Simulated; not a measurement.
The compound is TaSe2 (1T sheet).

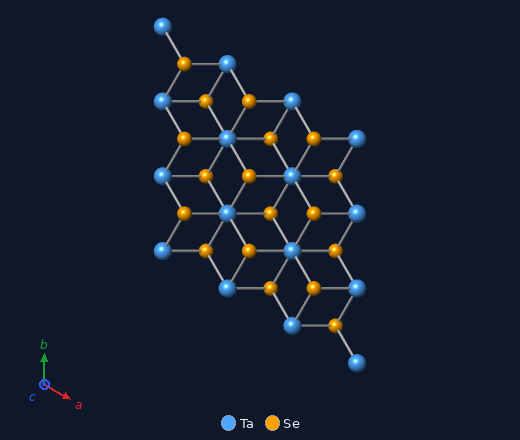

The structure (tantalum blue, selenium orange). 3×3×1 cells are drawn. Some periodic images of atoms are drawn too.

The cell holds 3 atoms: 1 Ta and 2 Se. Cell: a = 3.530 Å, b = 3.530 Å, c = 29.947 Å, α = 90.0°, β = 90.0°, γ = 120.0°. Vacuum lies along c.

```xyz
3
Lattice="0.0000 2.4960 2.4960 2.4960 -2.4960 0.0000 17.2899 17.2899 -17.2899" Properties=species:S:1:pos:R:3
Ta    5.5060    5.5060   -5.5060
Se    8.1114    5.6154   -5.6154
Se    5.3966    5.3966   -2.9007
```

The structure was relaxed with PBE. The structure was generated from a model, not taken from a measurement. The runs that relaxed it are not among those shown. The program's search for lower electronic states was switched off, so nothing shows that the state found is the lowest. Spin-orbit coupling is left out unless a run names it. PAW set soft_2, made with PBE.

A constrained-RPA run (non-magnetic PBE; Ta t2g + anion p, bands v7 to c2, 6×6×1 mesh, medium accuracy) builds 9 functions on bands 8.7 eV wide, with 13.0 electrons in the window. The bare on-site interaction is 11.5 eV and the bare J 0.46 eV.

Question: What U and J survive the screening?

On the Ta t2g shell, U = 4.35 eV (38 % of the bare value), U′ = 3.62 eV, J = 0.34 eV.

The parent state is non-magnetic and the interaction static (zero frequency); U depends on the window and the orbitals, so it belongs to this model alone. Spin-orbit coupling, which is strong for atoms this heavy, is left out. A window that holds the anion p bands defines a model with explicit ligands; its U belongs to that model and is not the U of DFT+U.

Run time: 5.1 min on 8 threads of Arm Neoverse V2, shared host (SCF and constrained RPA, PBE, TaSe2, 3 atoms, k-mesh 9×9×1, cutoff 420 eV, screening k-mesh 6×6×1).

[Paths, hosts, dates, memory and timing lines, banners, echoed tables and standing remarks are left out of the program output.]

[Logs are printed without paths, hosts, clocks, repeated set-up lines and the standing remarks that a program may print on its own settings, such as how far it seeks lower states.]

[Runs of the session that timed out or met a known fault of the program may be left out.]

[Hosts, paths, dates, database ids (printed as entryN), source tags and the programs' standing remarks are cut or masked in the printed files.]
